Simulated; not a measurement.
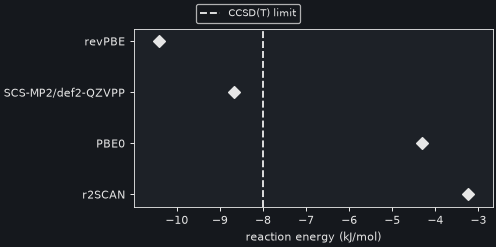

Electronic reaction energy of C₄H₁₁N (CC(C)CN) + GeH₄ ([GeH4]) → C₃H₁₀Ge (C[CH](C)[GeH3]) + CH₅N (CN) (SMILES in brackets) at several levels (functionals in def2-TZVPP unless a basis is named), isolated molecules at PBE0-D4 triple-zeta geometries, minima by their frequencies, no zero-point or thermal terms. The line is frozen-core CCSD(T) at the basis limit (MP2 extrapolated from triple and quadruple zeta, plus CCSD(T) less MP2 in a smaller set). The distance of SCS-MP2/def2-QZVPP to the limit includes basis error.

### What range do the values span, the line included?

From −10.4 kJ/mol (revPBE) to −3.2 kJ/mol (r2SCAN).

### Give the values.

| level | kJ/mol | less CCSD(T) limit |
| --- | --- | --- |
| revPBE | −10.4 | −2.4 |
| SCS-MP2/def2-QZVPP | −8.7 | −0.7 |
| PBE0 | −4.3 | 3.7 |
| r2SCAN | −3.2 | 4.8 |
| CCSD(T) limit | −8.0 | 0.0 |

Known limits of this run: no scalar relativity up to krypton; outer-core shells are correlated without core-valence functions, which makes the correlated values less sure; one conformer of each flexible molecule.
